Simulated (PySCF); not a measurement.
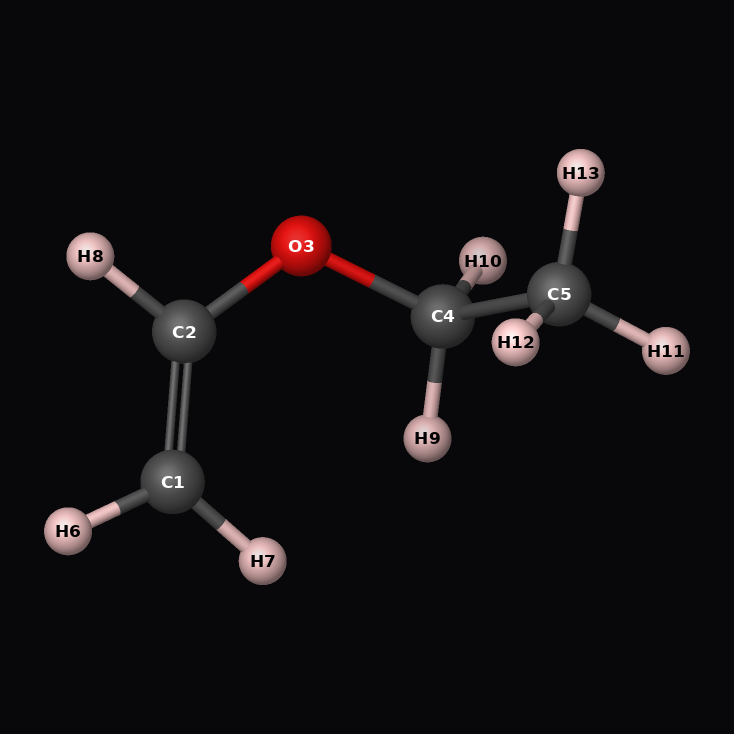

Geometry: an image of a reaction path computed with GFN2-xTB, not a minimum. Electric field gradients from the ground-state density, B3LYP/pcJ-1 (PySCF 2.14.0), non-relativistic apart from any core potentials.

Give the largest field-gradient component, the quadrupole coupling constant and the asymmetry for 17O at O3 (Q = −25.6 mb).

```json
{"atom": "O3", "V_zz (a.u.)": "1.858", "e²qQ/h (MHz)": "−11.18", "η": "0.59"}
```

Run time: the B3LYP/pcJ-1 indirect spin-spin coupling run behind this (13 atoms in its input) took 25 s (wall time) on one thread (processor not recorded).
